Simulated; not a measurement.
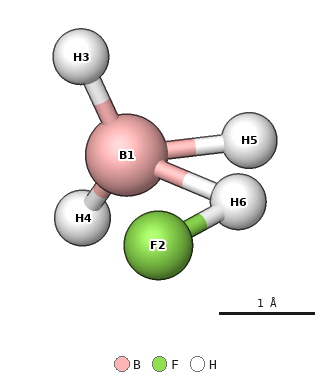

*The structure as given in the input (ball-and-stick view, seen at a tilt; atoms are numbered from 1 in the order of the input).*

Bond lengths as drawn: B–H 1.20 to 1.44 Å and F–H 1.13 Å.

**BH₄F: molecular dynamics (part 1 of 3)**

- system: BH₄F
- method: RKS PBE0/def2-SVP

It belongs to a series of runs on one base structure; here: dynamics from the highest image of the converged band. Figures and captions count atoms from 1; the log counts them from 0 in places.

### The input
```yaml
crystal:
  periodic: [false, false, false]
  atoms:
    - { symbol: B, position_ang: [0.012584, -0.232953, 0.021176] }
    - { symbol: F, position_ang: [0.010693, 0.063036, 1.623035] }
    - { symbol: H, position_ang: [1.061283, 0.11011, -0.455948] }
    - { symbol: H, position_ang: [-1.055578, 0.055699, -0.4488] }
    - { symbol: H, position_ang: [0.046041, -1.518832, 0.285223] }
    - { symbol: H, position_ang: [0.036376, -1.002961, 1.239514] }
basis:
  gaussian: { orbitals: def2-SVP }
hamiltonian:
  xc: pbe0
md:
  timestep: 0.5
  n_steps: 200
  ensemble: nve
  temperature: 300.0
  initial_velocities: maxwell_boltzmann
  seed: 5063
```

Hardware: 1 thread of AMD EPYC (Zen 5), 32 GiB of memory available, shared host.

Launch command:
```bash
dft run input.yaml --threads 1 --pin off --max-ram 2048MiB --backend cpu --events-out ev --progress --plain --runs-dir out
```

### What the program printed
```
Engine: dft, x86_64-unknown-linux-gnu
Functional definition: PBE0
  parameter a = 0.25
  parameter kappa = 0.804
  parameter beta = 0.06672455060314922
  exchange = (1 - a)*pbe_x(kappa = kappa, mu = beta*pi^2/3) + a*exact_x
  correlation = pbe_c(beta = beta)
524 factors; integrals over basis functions are off by at most 5.4e-4 eV
mean field evaluation 1: about -3449.4547 eV, gradient 1.9e1 eV
mean field evaluation 2: about -3449.6944 eV, gradient 1.9e1 eV
mean field evaluation 4: about -3450.3618 eV, gradient 5.7e-1 eV
mean field evaluation 8: about -3450.3585 eV, gradient 1.7e-3 eV
mean field -3450.35847658 eV, -126.7983352774 hartree, gradient 2.6e-5 eV, S^2 0.000000; 0 other end points of the search recorded, 0 dependent functions left out
the calculation of the forces begins
reference -3450.35849605 eV, -126.7983359928 hartree; 9, 9 occupied and 39, 39 virtual orbitals, 524 factors
md step     0: t =     0.00 fs  T =   300.0 K  F+E_penalty+E_count = -3450.35847658 eV  E_kin = 0.155112 eV  conserved = -3450.20336458 eV  (20 SCF iters)
these checks for a lower state are left out or cut short: starts, cluster_reference, orbital_swaps, neighbouring_geometries, increment
524 factors; integrals over basis functions are off by at most 5.3e-4 eV
mean field evaluation 16: about -3450.3559 eV, gradient 7.2e-6 eV
mean field -3450.35586373 eV, -126.7982392568 hartree, gradient 2.5e-5 eV, S^2 0.000000; 0 other end points of the search recorded, 0 dependent functions left out
the calculation of the forces begins
reference -3450.35588315 eV, -126.7982399704 hartree; 9, 9 occupied and 39, 39 virtual orbitals, 524 factors
md step     1: t =     0.50 fs  T =   295.0 K  F+E_penalty+E_count = -3450.35586373 eV  E_kin = 0.152525 eV  conserved = -3450.20333830 eV  (22 SCF iters)
[... from here on the SCF iterations and repeated set-up lines of each step are left out, up to the last step ...]
md step     2: t =     1.00 fs  T =   281.5 K  F+E_penalty+E_count = -3450.34877562 eV  E_kin = 0.145529 eV  conserved = -3450.20324696 eV  (22 SCF iters)
md step     3: t =     1.50 fs  T =   262.2 K  F+E_penalty+E_count = -3450.33867663 eV  E_kin = 0.135568 eV  conserved = -3450.20310891 eV  (22 SCF iters)
md step     4: t =     2.00 fs  T =   241.4 K  F+E_penalty+E_count = -3450.32775474 eV  E_kin = 0.124798 eV  conserved = -3450.20295709 eV  (22 SCF iters)
md step     5: t =     2.50 fs  T =   223.5 K  F+E_penalty+E_count = -3450.31840065 eV  E_kin = 0.115569 eV  conserved = -3450.20283129 eV  (22 SCF iters)
md step     6: t =     3.00 fs  T =   212.4 K  F+E_penalty+E_count = -3450.31259603 eV  E_kin = 0.109832 eV  conserved = -3450.20276367 eV  (22 SCF iters)
md step     7: t =     3.50 fs  T =   210.1 K  F+E_penalty+E_count = -3450.31142135 eV  E_kin = 0.108655 eV  conserved = -3450.20276670 eV  (22 SCF iters)
md step     8: t =     4.00 fs  T =   216.7 K  F+E_penalty+E_count = -3450.31486439 eV  E_kin = 0.112035 eV  conserved = -3450.20282926 eV  (22 SCF iters)
md step     9: t =     4.50 fs  T =   230.3 K  F+E_penalty+E_count = -3450.32198982 eV  E_kin = 0.119067 eV  conserved = -3450.20292260 eV  (22 SCF iters)
md step    10: t =     5.00 fs  T =   248.3 K  F+E_penalty+E_count = -3450.33138185 eV  E_kin = 0.128369 eV  conserved = -3450.20301289 eV  (22 SCF iters)
md step    11: t =     5.50 fs  T =   268.1 K  F+E_penalty+E_count = -3450.34167516 eV  E_kin = 0.138603 eV  conserved = -3450.20307260 eV  (22 SCF iters)
md step    12: t =     6.00 fs  T =   288.0 K  F+E_penalty+E_count = -3450.35199543 eV  E_kin = 0.148909 eV  conserved = -3450.20308685 eV  (22 SCF iters)
md step    13: t =     6.50 fs  T =   307.8 K  F+E_penalty+E_count = -3450.36220964 eV  E_kin = 0.159156 eV  conserved = -3450.20305325 eV  (22 SCF iters)
md step    14: t =     7.00 fs  T =   328.8 K  F+E_penalty+E_count = -3450.37298108 eV  E_kin = 0.170004 eV  conserved = -3450.20297752 eV  (22 SCF iters)
md step    15: t =     7.50 fs  T =   353.6 K  F+E_penalty+E_count = -3450.38568251 eV  E_kin = 0.182812 eV  conserved = -3450.20287013 eV  (22 SCF iters)
md step    16: t =     8.00 fs  T =   385.8 K  F+E_penalty+E_count = -3450.40221837 eV  E_kin = 0.199473 eV  conserved = -3450.20274559 eV  (22 SCF iters)
md step    17: t =     8.50 fs  T =   429.6 K  F+E_penalty+E_count = -3450.42476739 eV  E_kin = 0.222143 eV  conserved = -3450.20262475 eV  (22 SCF iters)
md step    18: t =     9.00 fs  T =   489.1 K  F+E_penalty+E_count = -3450.45541983 eV  E_kin = 0.252883 eV  conserved = -3450.20253662 eV  (21 SCF iters)
md step    19: t =     9.50 fs  T =   567.1 K  F+E_penalty+E_count = -3450.49570183 eV  E_kin = 0.293189 eV  conserved = -3450.20251280 eV  (22 SCF iters)
md step    20: t =    10.00 fs  T =   664.4 K  F+E_penalty+E_count = -3450.54608181 eV  E_kin = 0.343508 eV  conserved = -3450.20257362 eV  (22 SCF iters)
md step    21: t =    10.50 fs  T =   779.4 K  F+E_penalty+E_count = -3450.60567124 eV  E_kin = 0.402958 eV  conserved = -3450.20271320 eV  (22 SCF iters)
md step    22: t =    11.00 fs  T =   907.9 K  F+E_penalty+E_count = -3450.67233829 eV  E_kin = 0.469443 eV  conserved = -3450.20289570 eV  (22 SCF iters)
md step    23: t =    11.50 fs  T =  1044.8 K  F+E_penalty+E_count = -3450.74327684 eV  E_kin = 0.540208 eV  conserved = -3450.20306923 eV  (22 SCF iters)
md step    24: t =    12.00 fs  T =  1184.9 K  F+E_penalty+E_count = -3450.81581562 eV  E_kin = 0.612626 eV  conserved = -3450.20318983 eV  (22 SCF iters)
md step    25: t =    12.50 fs  T =  1324.6 K  F+E_penalty+E_count = -3450.88811130 eV  E_kin = 0.684872 eV  conserved = -3450.20323898 eV  (21 SCF iters)
md step    26: t =    13.00 fs  T =  1462.6 K  F+E_penalty+E_count = -3450.95944675 eV  E_kin = 0.756218 eV  conserved = -3450.20322920 eV  (21 SCF iters)
md step    27: t =    13.50 fs  T =  1599.2 K  F+E_penalty+E_count = -3451.03004869 eV  E_kin = 0.826852 eV  conserved = -3450.20319689 eV  (21 SCF iters)
md step    28: t =    14.00 fs  T =  1735.5 K  F+E_penalty+E_count = -3451.10053019 eV  E_kin = 0.897342 eV  conserved = -3450.20318838 eV  (21 SCF iters)
md step    29: t =    14.50 fs  T =  1872.1 K  F+E_penalty+E_count = -3451.17117969 eV  E_kin = 0.967937 eV  conserved = -3450.20324222 eV  (21 SCF iters)
md step    30: t =    15.00 fs  T =  2007.6 K  F+E_penalty+E_count = -3451.24137910 eV  E_kin = 1.038008 eV  conserved = -3450.20337071 eV  (21 SCF iters)
md step    31: t =    15.50 fs  T =  2138.9 K  F+E_penalty+E_count = -3451.30943275 eV  E_kin = 1.105885 eV  conserved = -3450.20354822 eV  (21 SCF iters)
md step    32: t =    16.00 fs  T =  2261.4 K  F+E_penalty+E_count = -3451.37296529 eV  E_kin = 1.169245 eV  conserved = -3450.20372042 eV  (21 SCF iters)
md step    33: t =    16.50 fs  T =  2371.0 K  F+E_penalty+E_count = -3451.42973054 eV  E_kin = 1.225890 eV  conserved = -3450.20384006 eV  (21 SCF iters)
md step    34: t =    17.00 fs  T =  2464.7 K  F+E_penalty+E_count = -3451.47827980 eV  E_kin = 1.274365 eV  conserved = -3450.20391434 eV  (21 SCF iters)
md step    35: t =    17.50 fs  T =  2541.0 K  F+E_penalty+E_count = -3451.51783188 eV  E_kin = 1.313821 eV  conserved = -3450.20401067 eV  (21 SCF iters)
md step    36: t =    18.00 fs  T =  2597.7 K  F+E_penalty+E_count = -3451.54729659 eV  E_kin = 1.343103 eV  conserved = -3450.20419403 eV  (21 SCF iters)
md step    37: t =    18.50 fs  T =  2630.2 K  F+E_penalty+E_count = -3451.56438506 eV  E_kin = 1.359941 eV  conserved = -3450.20444373 eV  (21 SCF iters)
md step    38: t =    19.00 fs  T =  2632.9 K  F+E_penalty+E_count = -3451.56596860 eV  E_kin = 1.361320 eV  conserved = -3450.20464847 eV  (21 SCF iters)
md step    39: t =    19.50 fs  T =  2601.5 K  F+E_penalty+E_count = -3451.54974712 eV  E_kin = 1.345061 eV  conserved = -3450.20468603 eV  (22 SCF iters)
md step    40: t =    20.00 fs  T =  2536.7 K  F+E_penalty+E_count = -3451.51606059 eV  E_kin = 1.311556 eV  conserved = -3450.20450495 eV  (22 SCF iters)
md step    41: t =    20.50 fs  T =  2445.7 K  F+E_penalty+E_count = -3451.46864218 eV  E_kin = 1.264503 eV  conserved = -3450.20413948 eV  (22 SCF iters)
md step    42: t =    21.00 fs  T =  2341.0 K  F+E_penalty+E_count = -3451.41404730 eV  E_kin = 1.210371 eV  conserved = -3450.20367590 eV  (22 SCF iters)
md step    43: t =    21.50 fs  T =  2237.8 K  F+E_penalty+E_count = -3451.36024886 eV  E_kin = 1.157036 eV  conserved = -3450.20321274 eV  (22 SCF iters)
md step    44: t =    22.00 fs  T =  2151.1 K  F+E_penalty+E_count = -3451.31502856 eV  E_kin = 1.112193 eV  conserved = -3450.20283530 eV  (21 SCF iters)
md step    45: t =    22.50 fs  T =  2092.7 K  F+E_penalty+E_count = -3451.28459851 eV  E_kin = 1.081997 eV  conserved = -3450.20260131 eV  (22 SCF iters)
md step    46: t =    23.00 fs  T =  2069.8 K  F+E_penalty+E_count = -3451.27271230 eV  E_kin = 1.070184 eV  conserved = -3450.20252870 eV  (22 SCF iters)
md step    47: t =    23.50 fs  T =  2084.7 K  F+E_penalty+E_count = -3451.28044371 eV  E_kin = 1.077853 eV  conserved = -3450.20259097 eV  (22 SCF iters)
md step    48: t =    24.00 fs  T =  2135.1 K  F+E_penalty+E_count = -3451.30664731 eV  E_kin = 1.103910 eV  conserved = -3450.20273779 eV  (25 SCF iters)
md step    49: t =    24.50 fs  T =  2216.1 K  F+E_penalty+E_count = -3451.34875635 eV  E_kin = 1.145819 eV  conserved = -3450.20293691 eV  (24 SCF iters)
md step    50: t =    25.00 fs  T =  2321.1 K  F+E_penalty+E_count = -3451.40328126 eV  E_kin = 1.200079 eV  conserved = -3450.20320264 eV  (25 SCF iters)
md step    51: t =    25.50 fs  T =  2441.0 K  F+E_penalty+E_count = -3451.46563657 eV  E_kin = 1.262074 eV  conserved = -3450.20356300 eV  (24 SCF iters)
md step    52: t =    26.00 fs  T =  2564.2 K  F+E_penalty+E_count = -3451.52980076 eV  E_kin = 1.325812 eV  conserved = -3450.20398905 eV  (22 SCF iters)
md step    53: t =    26.50 fs  T =  2677.6 K  F+E_penalty+E_count = -3451.58880389 eV  E_kin = 1.384426 eV  conserved = -3450.20437772 eV  (22 SCF iters)
md step    54: t =    27.00 fs  T =  2768.9 K  F+E_penalty+E_count = -3451.63627213 eV  E_kin = 1.431652 eV  conserved = -3450.20462054 eV  (22 SCF iters)
md step    55: t =    27.50 fs  T =  2830.3 K  F+E_penalty+E_count = -3451.66806041 eV  E_kin = 1.463383 eV  conserved = -3450.20467784 eV  (21 SCF iters)
md step    56: t =    28.00 fs  T =  2859.1 K  F+E_penalty+E_count = -3451.68288138 eV  E_kin = 1.478293 eV  conserved = -3450.20458796 eV  (25 SCF iters)
md step    57: t =    28.50 fs  T =  2857.3 K  F+E_penalty+E_count = -3451.68175872 eV  E_kin = 1.477336 eV  conserved = -3450.20442295 eV  (21 SCF iters)
md step    58: t =    29.00 fs  T =  2828.9 K  F+E_penalty+E_count = -3451.66692213 eV  E_kin = 1.462677 eV  conserved = -3450.20424472 eV  (25 SCF iters)
md step    59: t =    29.50 fs  T =  2778.8 K  F+E_penalty+E_count = -3451.64081713 eV  E_kin = 1.436731 eV  conserved = -3450.20408585 eV  (25 SCF iters)
md step    60: t =    30.00 fs  T =  2710.9 K  F+E_penalty+E_count = -3451.60556919 eV  E_kin = 1.401622 eV  conserved = -3450.20394733 eV  (25 SCF iters)
md step    61: t =    30.50 fs  T =  2628.8 K  F+E_penalty+E_count = -3451.56297075 eV  E_kin = 1.359169 eV  conserved = -3450.20380141 eV  (25 SCF iters)
md step    62: t =    31.00 fs  T =  2536.2 K  F+E_penalty+E_count = -3451.51494078 eV  E_kin = 1.311339 eV  conserved = -3450.20360208 eV  (25 SCF iters)
md step    63: t =    31.50 fs  T =  2438.8 K  F+E_penalty+E_count = -3451.46426397 eV  E_kin = 1.260951 eV  conserved = -3450.20331252 eV  (25 SCF iters)
md step    64: t =    32.00 fs  T =  2344.5 K  F+E_penalty+E_count = -3451.41514498 eV  E_kin = 1.212194 eV  conserved = -3450.20295076 eV  (25 SCF iters)
md step    65: t =    32.50 fs  T =  2263.4 K  F+E_penalty+E_count = -3451.37290380 eV  E_kin = 1.170289 eV  conserved = -3450.20261479 eV  (22 SCF iters)
md step    66: t =    33.00 fs  T =  2205.0 K  F+E_penalty+E_count = -3451.34249294 eV  E_kin = 1.140056 eV  conserved = -3450.20243680 eV  (22 SCF iters)
md step    67: t =    33.50 fs  T =  2174.0 K  F+E_penalty+E_count = -3451.32654572 eV  E_kin = 1.124064 eV  conserved = -3450.20248206 eV  (22 SCF iters)
md step    68: t =    34.00 fs  T =  2169.5 K  F+E_penalty+E_count = -3451.32442109 eV  E_kin = 1.121731 eV  conserved = -3450.20269011 eV  (22 SCF iters)
md step    69: t =    34.50 fs  T =  2185.8 K  F+E_penalty+E_count = -3451.33306171 eV  E_kin = 1.130131 eV  conserved = -3450.20293108 eV  (22 SCF iters)
md step    70: t =    35.00 fs  T =  2216.1 K  F+E_penalty+E_count = -3451.34889501 eV  E_kin = 1.145789 eV  conserved = -3450.20310630 eV  (22 SCF iters)
md step    71: t =    35.50 fs  T =  2255.4 K  F+E_penalty+E_count = -3451.36931129 eV  E_kin = 1.166114 eV  conserved = -3450.20319729 eV  (22 SCF iters)
md step    72: t =    36.00 fs  T =  2301.0 K  F+E_penalty+E_count = -3451.39296927 eV  E_kin = 1.189728 eV  conserved = -3450.20324123 eV  (22 SCF iters)
md step    73: t =    36.50 fs  T =  2351.7 K  F+E_penalty+E_count = -3451.41923047 eV  E_kin = 1.215945 eV  conserved = -3450.20328583 eV  (21 SCF iters)
md step    74: t =    37.00 fs  T =  2406.1 K  F+E_penalty+E_count = -3451.44739925 eV  E_kin = 1.244039 eV  conserved = -3450.20335999 eV  (26 SCF iters)
md step    75: t =    37.50 fs  T =  2461.7 K  F+E_penalty+E_count = -3451.47624394 eV  E_kin = 1.272778 eV  conserved = -3450.20346611 eV  (21 SCF iters)
md step    76: t =    38.00 fs  T =  2515.0 K  F+E_penalty+E_count = -3451.50395835 eV  E_kin = 1.300376 eV  conserved = -3450.20358196 eV  (25 SCF iters)
md step    77: t =    38.50 fs  T =  2562.4 K  F+E_penalty+E_count = -3451.52854208 eV  E_kin = 1.324874 eV  conserved = -3450.20366778 eV  (25 SCF iters)
md step    78: t =    39.00 fs  T =  2600.9 K  F+E_penalty+E_count = -3451.54846106 eV  E_kin = 1.344775 eV  conserved = -3450.20368633 eV  (25 SCF iters)
md step    79: t =    39.50 fs  T =  2629.6 K  F+E_penalty+E_count = -3451.56325159 eV  E_kin = 1.359616 eV  conserved = -3450.20363606 eV  (25 SCF iters)
md step    80: t =    40.00 fs  T =  2649.6 K  F+E_penalty+E_count = -3451.57354737 eV  E_kin = 1.369971 eV  conserved = -3450.20357611 eV  (25 SCF iters)
md step    81: t =    40.50 fs  T =  2662.5 K  F+E_penalty+E_count = -3451.58019353 eV  E_kin = 1.376595 eV  conserved = -3450.20359867 eV  (22 SCF iters)
md step    82: t =    41.00 fs  T =  2667.4 K  F+E_penalty+E_count = -3451.58290646 eV  E_kin = 1.379163 eV  conserved = -3450.20374334 eV  (22 SCF iters)
md step    83: t =    41.50 fs  T =  2660.9 K  F+E_penalty+E_count = -3451.57970989 eV  E_kin = 1.375769 eV  conserved = -3450.20394081 eV  (22 SCF iters)
md step    84: t =    42.00 fs  T =  2637.9 K  F+E_penalty+E_count = -3451.56795058 eV  E_kin = 1.363892 eV  conserved = -3450.20405862 eV  (21 SCF iters)
md step    85: t =    42.50 fs  T =  2596.0 K  F+E_penalty+E_count = -3451.54623818 eV  E_kin = 1.342233 eV  conserved = -3450.20400543 eV  (22 SCF iters)
md step    86: t =    43.00 fs  T =  2537.5 K  F+E_penalty+E_count = -3451.51580335 eV  E_kin = 1.312014 eV  conserved = -3450.20378891 eV  (21 SCF iters)
md step    87: t =    43.50 fs  T =  2469.7 K  F+E_penalty+E_count = -3451.48040031 eV  E_kin = 1.276909 eV  conserved = -3450.20349100 eV  (22 SCF iters)
md step    88: t =    44.00 fs  T =  2401.8 K  F+E_penalty+E_count = -3451.44505147 eV  E_kin = 1.241840 eV  conserved = -3450.20321184 eV  (22 SCF iters)
md step    89: t =    44.50 fs  T =  2343.0 K  F+E_penalty+E_count = -3451.41447430 eV  E_kin = 1.211449 eV  conserved = -3450.20302482 eV  (21 SCF iters)
md step    90: t =    45.00 fs  T =  2299.5 K  F+E_penalty+E_count = -3451.39189535 eV  E_kin = 1.188938 eV  conserved = -3450.20295775 eV  (21 SCF iters)
md step    91: t =    45.50 fs  T =  2273.7 K  F+E_penalty+E_count = -3451.37858715 eV  E_kin = 1.175597 eV  conserved = -3450.20299039 eV  (22 SCF iters)
```

The PBE0/def2-SVP dynamics run behind this (6 atoms in its input) took 56 s (wall time) on one thread of AMD EPYC 9R45 (Zen 5). The machine was shared with other jobs. The program was a development build.
